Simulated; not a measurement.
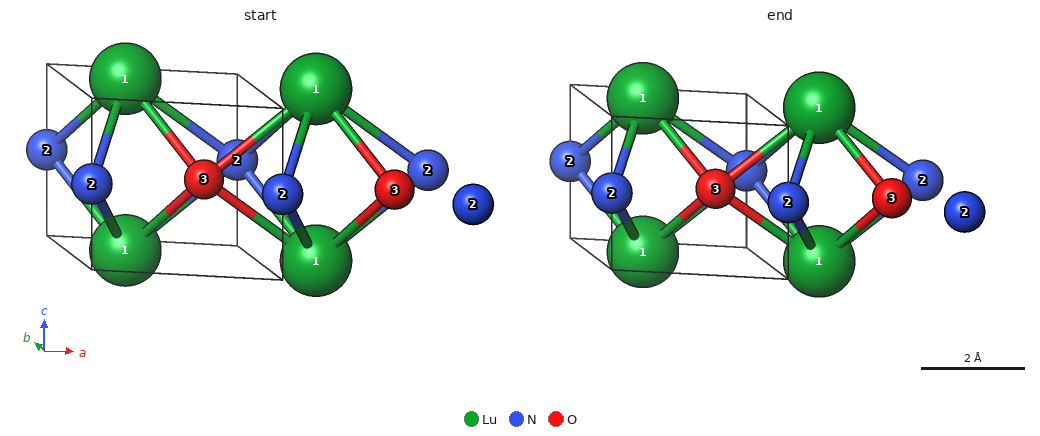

The structure of crystalline LuNO (a generated structure, set up in P-6m2) (coarse preliminary run) before (left) and after (right) a relaxation, at one scale.

The picture is a ball-and-stick view of the cell of the calculation, repeated 2 × 1 × 1 with one cell outlined, seen slightly off an axis.

Level of theory: DFT PBE, scalar-relativistic, plane waves, PAW.

The input:
```yaml
crystal:
  lattice:
    - [3.87133043, 0.0, 0.0]
    - [-1.93566521, 3.3526705, 0.0]
    - [0.0, 0.0, 3.38971489]
  atoms:
    - { symbol: Lu, position: [0.33333333, 0.66666667, 0.0] }
    - { symbol: "N", position: [0.0, 0.0, 0.5] }
    - { symbol: O, position: [0.66666667, 0.33333333, 0.5] }
basis:
  ecutwfc: 420
kpoints:
  mp_grid: { grid: [6, 6, 6] }
hamiltonian:
  xc: pbe
scf:
  occupations: { method: gaussian, width: 0.1 }
  lower_state_search: "off"
output:
  forces: true
  stress: true
  eigenvalues: true
relax:
  adjacent_minimum: "off"
  f_tol: 0.04
  max_steps: 70
  cell: { stress_tol: 0.4 }
```

Command:
```bash
dft run input.yaml --threads 1 --pin off --max-ram 2560MiB --backend cpu --events-out ev --progress --plain --runs-dir out
```

### Summarise the run.

Over 4 accepted moves (7 points after the start) the energy falls by 326 meV per atom. All forces vanish by symmetry, so only the cell relaxes. Pressure: −23.55 GPa at the start and 0.05 GPa at the end. The line search rejected the trial step at point 3 of the run, counted from 0. At 2 points the geometry stayed and the basis and grid were re-selected for the new cell (energy shift of 3.6 meV per atom at most each time). The atoms keep their places relative to the cell (all moves are under 0.005 Å). The volume changes by −23.4 %, with a = b 3.871 → 3.581 Å (−7.5 %), c 3.390 → 3.032 Å (−10.5 %). Among the contacts that change: Lu1–Lu1 3.390 → 3.032 Å, Lu1–Lu1 (another image) 3.871 → 3.581 Å, Lu1–O3 2.805 → 2.564 Å, Lu1–N2 2.805 → 2.564 Å. The space group stays P-6m2 (No. 187).

Time and hardware: the PBE cell relaxation behind this (3 atoms in its input) took 33 s on one thread of AMD EPYC 7R43 (Zen 3), with a peak memory of 0.4 GiB. The host was shared, and the program was a development build.
